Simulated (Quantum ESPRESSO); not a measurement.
# F-SiSi-F chair, 1 layer: electron bands

F-SiSi-F chair, 1 layer, a = 3.965 Å in the plane. The plot shows bands calculated in Quantum ESPRESSO with the PBE functional. Dots are the computed points. Zero is the top of the valence band.

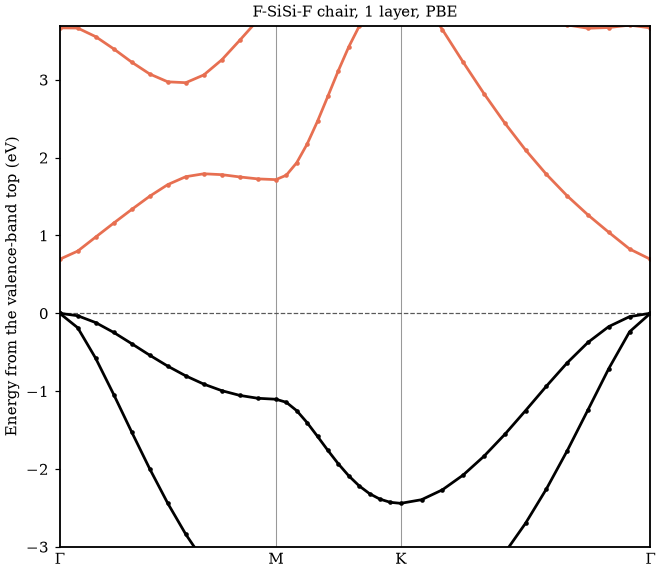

Both band edges lie at Γ on this path. The gap is 0.69 eV and direct on this path, to within 0.01 eV. Gaps from PBE tend to fall short of measured ones, often by a third or more.

| point | highest filled (eV) | lowest empty (eV) | difference (eV) |
| --- | --- | --- | --- |
| Γ | 0.00 | 0.69 | 0.69 |
| M | −1.10 | 1.72 | 2.82 |
| K | −2.44 | 4.42 | 6.86 |

Some of these levels lie outside the frame of the plot.

Measured cost of this study's runs, whether or not they are used above (Quantum ESPRESSO's pw.x, PBE, SiF, 4 atoms, cutoff 40 Ry), all on 4 MPI ranks of Arm Neoverse V1, shared host:

| run | k-mesh | wall time |
| --- | --- | --- |
| SCF | 12×12×1 | 13 s |
| bands at fixed density | – | 18 s |

Each time is that of one step. Some steps read the files of earlier runs, which need not all be listed here.

[This study's Quantum ESPRESSO runs used version 7.5.]
